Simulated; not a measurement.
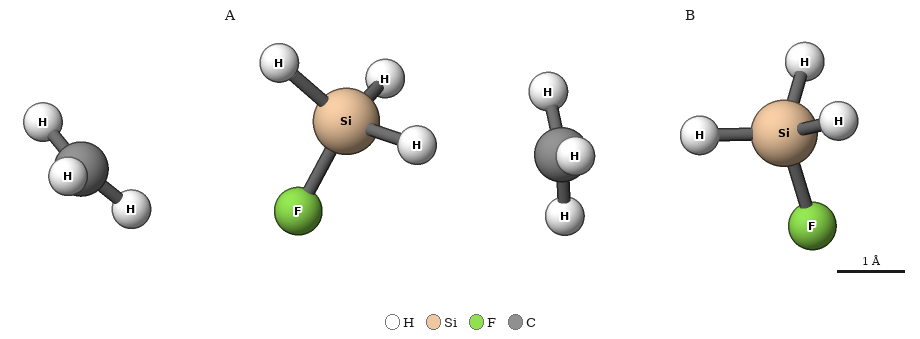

Two geometries of CH₆FSi (multiplicity 2) (started from a transition state, displaced along its imaginary mode), drawn at one scale. One is the start of a relaxation, the other its converged end. The picture is a ball-and-stick view, seen at a tilt.

The calculation used UKS PBE0-D4/def2-TZVP. (force threshold 0.005 eV/Å; at most 200 steps)

### Which of the two is the end point?

Structure A is the relaxed one. The energy falls by 0.556 eV in 32 accepted moves (41 points after the start). The largest force component goes from 4.3 to 0.00057 eV/Å. The line search rejected the trial steps at points 5, 6, 11, 14, 24, 28, 30, 37 and more of the run, counted from 0. The forces were under the threshold at step 31 (counted from 0), but the run went on from there. An H atom moves most after the best rigid fit: 1.29 Å. Largest moves by element: H 1.29 Å, F 0.86 Å, Si 0.38 Å, C 0.38 Å. Some distances before and after: H–Si 1.302 → 1.481 Å, C–H 1.093 → 1.080 Å. The run took roughly 3 core-minutes on a shared host.
